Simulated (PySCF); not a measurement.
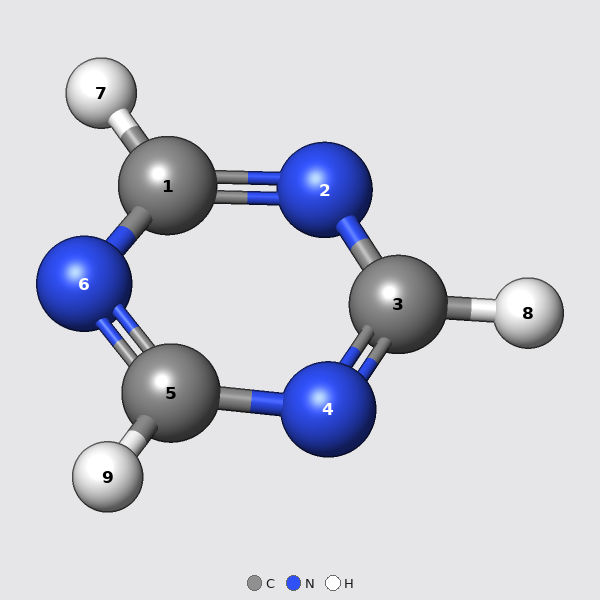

Atoms carry their numbers in the input. Computed geometry: PBE0-D3(BJ)/def2-SVP optimisation. No frequency run is at hand to confirm it as a minimum.

Estimate the angles N2–C1–N6, N2–C1–H7, C1–N2–C3.

| angle | degrees |
| --- | --- |
| N2–C1–N6 | 125.5 |
| N2–C1–H7 | 117.2 |
| C1–N2–C3 | 114.5 |

The PBE0-D3(BJ)/def2-SVP geometry optimisation behind this (9 atoms in its input) needed 27 s on one thread of Intel Xeon Platinum 8259CL, with a peak memory of 0.41 GiB. The host was shared with other jobs.
